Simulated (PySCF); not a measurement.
# NMR shielding calculation, with input and output: C8H14O4

- system: C8H14O4
- method: GIAO OPBE/def2-SVP NMR shielding, non-relativistic, gas phase (PySCF 2.14.0)

The geometry comes from this level: GFN1-xTB. Figures and captions count atoms from 1; the log counts them from 0 in places.

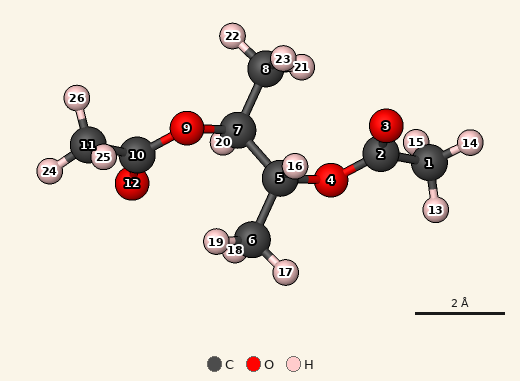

*The structure (ball-and-stick view, seen at a tilt; atoms are numbered from 1 in the order of the input).*

**Results in brief**

```json
{"quantity": "outcome", "value": "converged"}
{"quantity": "total energy", "value": "−613.486481 hartree"}
{"quantity": "HOMO", "value": "−6.14 eV"}
{"quantity": "LUMO", "value": "−0.64 eV"}
{"quantity": "dipole moment", "value": "0.08 D"}
{"quantity": "isotropic shielding, C", "value": "36.9 to 176.2 ppm"}
{"quantity": "isotropic shielding, O", "value": "−58.0 to 129.4 ppm"}
{"quantity": "isotropic shielding, H", "value": "26.6 to 30.9 ppm"}
{"quantity": "hardware", "value": "1 CPU thread, shared host"}
{"quantity": "wall time", "value": "84 s"}
{"quantity": "peak memory", "value": "1.3 GiB"}
```

**Input file**
```
{"job": {"xc": "OPBE", "basis": "def2-SVP", "kind": "nmr", "pop": false}, "charge": 0, "multiplicity": 1}
C     -3.984123    -0.663230     0.198791
C     -2.754716     0.131351    -0.162132
O     -2.733726     1.319540    -0.337155
O     -1.685742    -0.665247    -0.254744
C     -0.423739    -0.091205    -0.642074
C      0.226137    -1.047562    -1.633948
C      0.421184     0.096453     0.634392
C     -0.231755     1.050933     1.626145
O      1.683710     0.671916     0.251466
C      2.750963    -0.126295     0.153117
C      3.986829     0.670361    -0.178869
O      2.725752    -1.316712     0.311933
H     -4.128267    -1.457188    -0.531774
H     -4.851818    -0.008970     0.219706
H     -3.838186    -1.118644     1.177052
H     -0.607509     0.887330    -1.108879
H     -0.463271    -1.239637    -2.454793
H      0.470997    -1.990774    -1.147058
H      1.137073    -0.604714    -2.031889
H      0.605203    -0.882335     1.100543
H     -1.141665     0.605163     2.023123
H      0.456461     1.244537     2.447660
H     -0.479486     1.993512     1.139381
H      4.819178    -0.002820    -0.366959
H      3.797219     1.291602    -1.051993
H      4.220625     1.321305     0.662338
```

The first line tells a small driver script what to run in PySCF; the rest is the geometry in Å.

Launch command:
```bash
OMP_NUM_THREADS=1 python <driver script> task.json out
```

**Log**
```
coarse grid: 21712 points
cycle   1  E = -613.0359861299  dE =  1.451e+00  |g| = 1.293e+00  |ddm| = 5.356e+00
cycle   2  E = -611.6470618731  dE =  1.389e+00  |g| = 2.860e+00  |ddm| = 4.285e+00
cycle   3  E = -613.2669439857  dE = -1.620e+00  |g| = 7.102e-01  |ddm| = 3.563e+00
cycle   4  E = -613.3724961525  dE = -1.056e-01  |g| = 1.685e-01  |ddm| = 7.391e-01
cycle   5  E = -613.3765144626  dE = -4.018e-03  |g| = 8.181e-02  |ddm| = 1.794e-01
cycle   6  E = -613.3780222478  dE = -1.508e-03  |g| = 1.249e-02  |ddm| = 7.529e-02
cycle   7  E = -613.3780556158  dE = -3.337e-05  |g| = 4.286e-03  |ddm| = 1.548e-02
cycle   8  E = -613.3780599070  dE = -4.291e-06  |g| = 8.715e-04  |ddm| = 5.871e-03
final grid: 209704 points
cycle   9  E = -613.4860898044  dE =  6.575e-05  |g| = 4.500e-02  |ddm| = 1.097e-01
cycle  10  E = -613.4848709705  dE =  1.219e-03  |g| = 9.084e-02  |ddm| = 1.093e-01
cycle  11  E = -613.4864439414  dE = -1.573e-03  |g| = 1.350e-02  |ddm| = 7.797e-02
cycle  12  E = -613.4864800069  dE = -3.607e-05  |g| = 1.793e-03  |ddm| = 1.143e-02
cycle  13  E = -613.4864806404  dE = -6.336e-07  |g| = 5.232e-04  |ddm| = 2.107e-03
cycle  14  E = -613.4864807057  dE = -6.527e-08  |g| = 1.311e-04  |ddm| = 7.466e-04
cycle  15  E = -613.4864807092  dE = -3.461e-09  |g| = 5.570e-05  |ddm| = 2.099e-04
cycle  16  E = -613.4864807099  dE = -7.649e-10  |g| = 1.136e-05  |ddm| = 7.376e-05
```

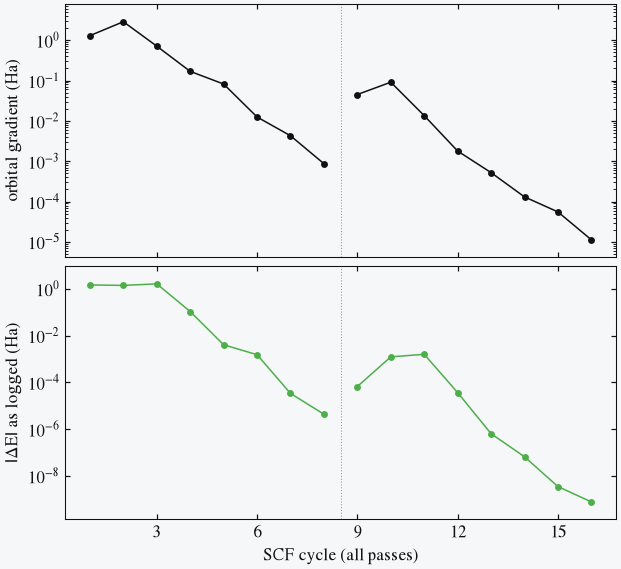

*Convergence of the self-consistent field: orbital gradient and size of the energy change against the SCF cycle. The dotted line marks the change from a coarse to the final integration grid.*

The first 8 cycles use a coarse grid, the final grid takes over at cycle 9, and the field converges after 16 cycles in all.

```
converged SCF energy = -613.4864807099

GIAO shielding tensors (ppm)
atom      isotropic    diamagn.    paramagn.     s11        s22        s33       span
  0 C      174.540     249.653     -75.112    153.874    168.454    201.293     47.419
  1 C       36.970     256.222    -219.253    -50.437     74.395     86.951    137.388
  2 O      -57.993     399.803    -457.796   -324.274   -155.924    306.218    630.492
  3 O      129.364     405.150    -275.786    -19.203    194.426    212.868    232.072
  4 C      123.047     256.737    -133.690     86.979    127.109    155.052     68.073
  5 C      176.083     250.695     -74.611    165.927    172.530    189.793     23.867
  6 C      123.020     256.738    -133.718     87.004    127.086    154.971     67.967
  7 C      176.198     250.805     -74.607    165.993    172.541    190.060     24.067
  8 O      129.210     405.141    -275.931    -19.042    192.702    213.970    233.012
  9 C       36.923     256.277    -219.354    -50.448     74.256     86.961    137.410
 10 C      174.585     249.772     -75.187    153.920    168.600    201.233     47.313
 11 O      -57.959     399.908    -457.867   -324.211   -156.016    306.350    630.560
 12 H       29.712      28.850       0.862     25.660     29.160     34.316      8.656
 13 H       30.073      25.857       4.216     25.948     28.405     35.867      9.919
 14 H       29.761      30.774      -1.013     25.986     29.328     33.969      7.983
 15 H       26.635      38.600     -11.966     24.737     26.618     28.549      3.813
 16 H       30.852      32.243      -1.391     26.305     28.784     37.467     11.162
 17 H       30.228      34.650      -4.421     26.664     29.149     34.872      8.208
 18 H       30.707      34.908      -4.200     25.592     30.877     35.654     10.062
 19 H       26.656      38.658     -12.001     24.769     26.644     28.556      3.787
 20 H       30.719      34.991      -4.272     25.582     30.902     35.673     10.092
 21 H       30.857      32.305      -1.449     26.305     28.781     37.485     11.180
 22 H       30.239      34.668      -4.429     26.677     29.170     34.870      8.193
 23 H       30.068      26.078       3.990     25.982     28.412     35.811      9.829
 24 H       29.790      31.077      -1.286     25.809     29.594     33.968      8.160
 25 H       29.688      28.212       1.477     25.886     28.785     34.395      8.508
```

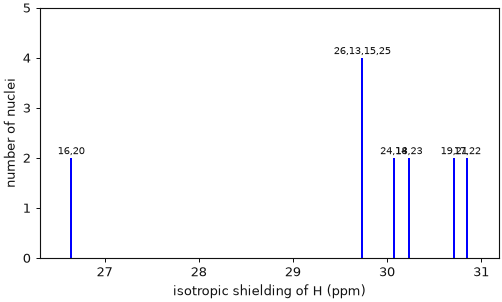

*Isotropic shieldings of the hydrogen nuclei in this fixed geometry, labelled by atom number; shielding grows to the right, so chemical shift grows to the left.*

The least shielded is H16 (26.6 ppm), the most shielded H22 (30.9 ppm).

Hardware used: one thread of Arm Neoverse V1. The machine was shared with other jobs.
